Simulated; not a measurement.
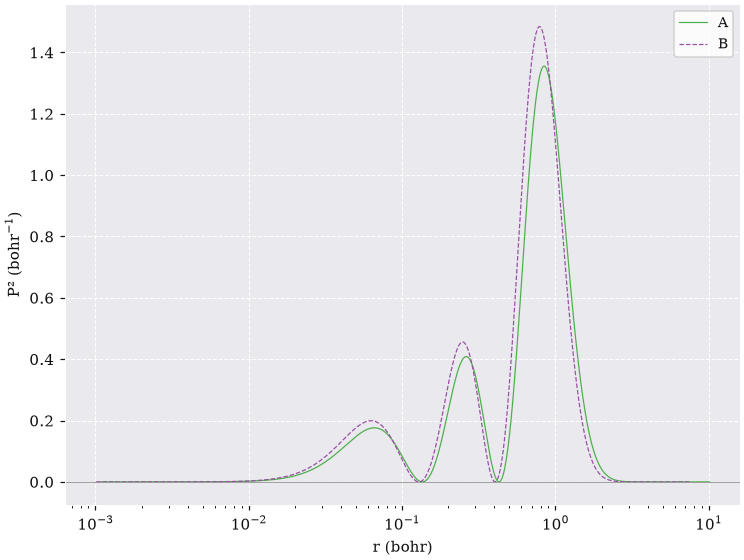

Two nuclei with the same 47 electrons, [Kr] 4d10 5s1 (high spin), were computed: Cd⁺; Sn³⁺. Computed with the in-house radial solver: scalar-relativistic Kohn-Sham, LB94 model potential, spin-polarised, spherical densities, finite nucleus.

The plot shows P² of the 4p up orbital in both runs (large components where relativistic).

Question: Which curve belongs to which run?

Answer: A is Cd⁺ (⟨r⟩ = 0.960 bohr, eigenvalue −82.6 eV); B is Sn³⁺ (⟨r⟩ = 0.885 bohr, eigenvalue −127.5 eV). The larger nuclear charge pulls the orbital in.

Of two timed runs behind this, the shorter took 6.9 s of wall time and the longer 9.2 s, on one thread (processor not recorded).
